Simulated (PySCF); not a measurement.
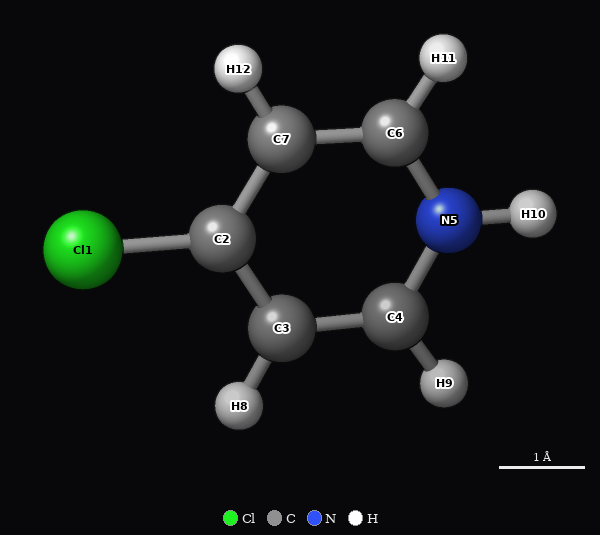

Fig. 1: The structure (ball-and-stick view, seen at a tilt; atoms are numbered from 1 in the order of the input).

Run report: C5H5ClN (charge +1), excited-state calculation

System: C5H5ClN, charge +1, SMILES Clc1cc[nH+]cc1.
Method: TDDFT PBE0/def2-SVPD, vertical, gas phase, core orbitals frozen in the response (PySCF 2.14.0).

The geometry comes from this level: GFN2-xTB.

Input:
```
{"job": {"kind": "uv", "xc": "PBE0", "basis": "def2-SVPD", "nstates": 6, "ntriplets": 2}, "charge": 1, "multiplicity": 1}
Cl     3.038244     0.047635     0.026095
C      1.350673     0.021039     0.010200
C      0.611731     1.215809    -0.018069
C     -0.759906     1.160296    -0.030950
N     -1.392662    -0.021932    -0.015627
C     -0.723014    -1.183419     0.011613
C      0.649646    -1.196605     0.025308
H      1.117471     2.168357    -0.029646
H     -1.365684     2.054800    -0.052842
H     -2.410035    -0.037620    -0.022841
H     -1.300534    -2.096422     0.023370
H      1.185268    -2.132623     0.047362
```

The first line tells a small driver script what to run in PySCF; the rest is the geometry in Å.

Hardware: 1 CPU thread, shared host.

Run as:
```bash
OMP_NUM_THREADS=1 python <driver script> task.json out
```

Log:
```
coarse grid: 11216 points
cycle   1  E = -707.3867308908  dE =  1.574e+00  |g| = 3.480e-01  |ddm| = 8.452e+00
cycle   2  E = -707.3559497984  dE =  3.078e-02  |g| = 5.150e-01  |ddm| = 2.410e+00
cycle   3  E = -707.4245968027  dE = -6.865e-02  |g| = 5.717e-02  |ddm| = 9.858e-01
cycle   4  E = -707.4247503630  dE = -1.536e-04  |g| = 4.865e-02  |ddm| = 3.122e-01
cycle   5  E = -707.4253314063  dE = -5.810e-04  |g| = 9.106e-03  |ddm| = 1.291e-01
cycle   6  E = -707.4253533480  dE = -2.194e-05  |g| = 2.853e-03  |ddm| = 2.886e-02
cycle   7  E = -707.4253553112  dE = -1.963e-06  |g| = 4.890e-04  |ddm| = 6.120e-03
final grid: 105640 points
cycle   8  E = -707.5022689206  dE = -3.456e-05  |g| = 6.082e-03  |ddm| = 2.451e-01
cycle   9  E = -707.5022651365  dE =  3.784e-06  |g| = 7.376e-03  |ddm| = 3.862e-02
cycle  10  E = -707.5022783280  dE = -1.319e-05  |g| = 9.975e-04  |ddm| = 1.662e-02
cycle  11  E = -707.5022785668  dE = -2.388e-07  |g| = 3.029e-04  |ddm| = 2.606e-03
cycle  12  E = -707.5022785856  dE = -1.876e-08  |g| = 1.171e-04  |ddm| = 8.302e-04
cycle  13  E = -707.5022785889  dE = -3.324e-09  |g| = 3.673e-05  |ddm| = 3.133e-04
cycle  14  E = -707.5022785892  dE = -3.179e-10  |g| = 1.178e-05  |ddm| = 1.459e-04
```

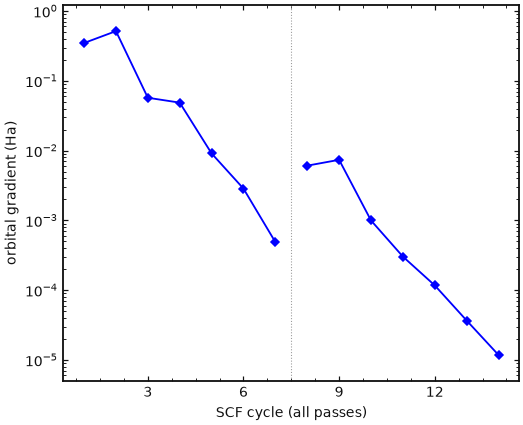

Fig. 2: Convergence of the self-consistent field: orbital gradient against the SCF cycle. The dotted line marks the change from a coarse to the final integration grid. The first 7 cycles use a coarse grid, the final grid takes over at cycle 8, and the field converges after 14 cycles in all.

```
converged SCF energy = -707.5022785892

Static polarisability (au): isotropic 71.939, principal 41.366 74.081 100.369

Singlet excitations
state   eV       nm        f      main configurations
  1   5.2405    236.6   0.00000   H-2->L 0.99
  2   5.3731    230.7   0.21049   H->L 0.93
  3   5.4691    226.7   0.03495   H-1->L 0.60, H->L+1 0.38
  4   6.3030    196.7   0.17216   H->L+1 0.61, H-1->L 0.35
  5   6.4143    193.3   0.00079   H-2->L+1 0.99
  6   7.0389    176.1   0.32787   H-1->L+1 0.79, H-3->L 0.15

Triplet excitations (Tamm-Dancoff, eV): 3.9174 4.2217
```

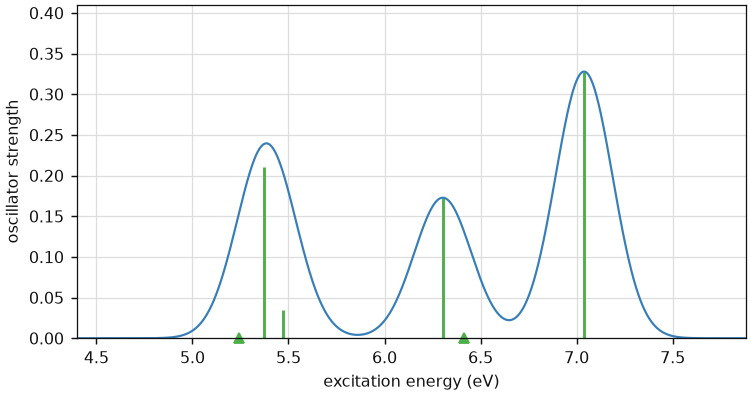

Fig. 3: Computed excitations as sticks (degenerate states added up, dark ones marked on the axis), with a Gaussian envelope of 0.35 eV full width at half maximum, scaled to the tallest. Of the 6 states the lowest lies at 5.24 eV (f = 0.000); the strongest line is at 7.04 eV, or 176 nm (f = 0.328).

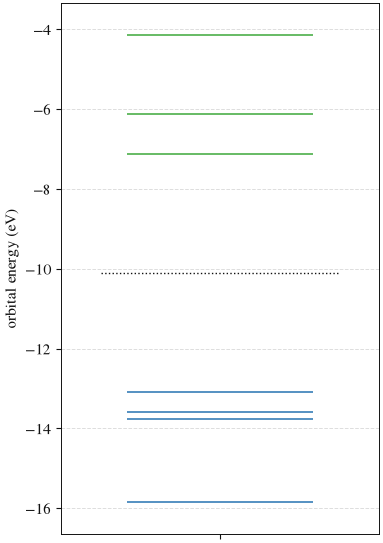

Fig. 4: Orbital energies near the frontier; the dotted line parts filled from empty levels, and levels within 0.02 eV of each other stand side by side. Highest filled −13.09 eV, lowest empty −7.12 eV, 5.97 eV apart.

Results in brief:

| quantity | value |
| --- | --- |
| outcome | converged |
| total energy | −707.502279 hartree |
| HOMO | −13.09 eV |
| LUMO | −7.12 eV |
| mean polarisability | 71.94 a.u. |
| lowest singlet excitation | 5.24 eV |
| wall time | 17 s |
| peak memory | 0.77 GiB |

Hardware: one thread of AMD EPYC 7B13. The machine was shared with other jobs.
